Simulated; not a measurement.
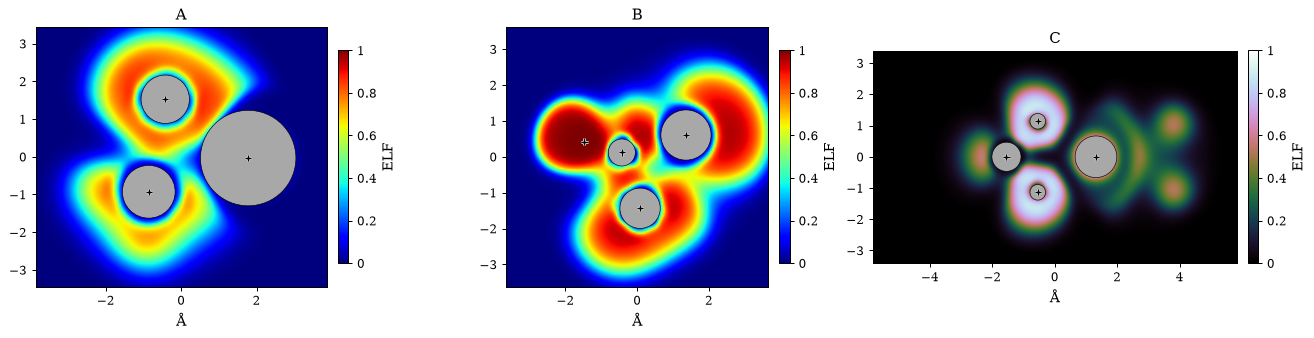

The ELF of 3 systems, each on a plane through atoms (crosses mark nuclei in the plane; grey discs cover the cores).

Method: isolated molecule in a Gaussian basis; Kohn-Sham density functional theory, functional PBE0.

System 1: BrH$_{2}$NaSi, the plane of atoms Br1, Na2 and Si3. Geometry: r2SCAN-D4/def2-TZVP.

```xyz
5

Br   -0.1017    1.0998   -0.0512
Na    2.2737   -0.1071    0.3601
Si   -0.2083   -1.0588    1.1884
H     0.7707   -1.7014    0.1406
H    -1.3898   -1.5901    0.4085
```

System 2: CH$_{4}$BF$_{2}$In, the plane of atoms F3, In5 and F4. Geometry: r2SCAN-D4/def2-SVP; core potentials replace the inner electrons of In.

```xyz
9

C    -0.4801    0.7603    2.2609
B     0.0921   -0.7206   -2.1412
F    -0.8905   -1.1817   -1.0821
F     0.4300    0.6194   -1.5163
In   -0.8647    0.5554    0.2411
H    -0.5035   -0.5341   -3.1788
H    -1.3843    0.4242    2.8077
H     1.0717   -1.4304   -2.1064
H    -0.3454    1.8417    2.4661
```

System 3: CH$_{2}$SSi, the plane of atoms Si3, C1 and H5. Geometry: PBE0-D4/def2-TZVP.

```xyz
5

C    -1.2421   -1.0821   -0.5041
S    -1.8996   -0.4872    0.8702
Si   -2.9354   -0.9800   -1.2487
H    -3.1760   -2.4656   -0.9823
H    -0.1916   -1.3346   -0.6242
```

**Match each panel to its system.**

Panel A is system 1, BrH$_{2}$NaSi: the plane holds Br, Na and Si. Si–Br (2.49 Å): the ELF peaks at about 0.80 between the atoms, as expected for a polar covalent bond. Panel B is system 3, CH$_{2}$SSi: the plane holds C, S, Si and H. C–S (1.64 Å): the ELF peaks at about 0.90 between the atoms, as expected for a covalent bond. Panel C is system 2, CH$_{4}$BF$_{2}$In: the plane holds B, F and In. B–F (1.52 Å): the ELF peaks at about 0.85 between the atoms: a polar covalent bond.

Time and hardware: 3 timed runs behind this (inputs of 5 to 9 atoms) took 7.2 to 23 s of wall time each, on 2 threads of Intel Xeon at 2.5 GHz (Skylake/Cascade Lake). Launch command: `dft run input.yaml --threads 2 --pin off --max-ram 4350MiB --events-out events.jsonl --progress --plain --runs-dir runs`. The hosts were shared, so the times are rough. The program was a development build.
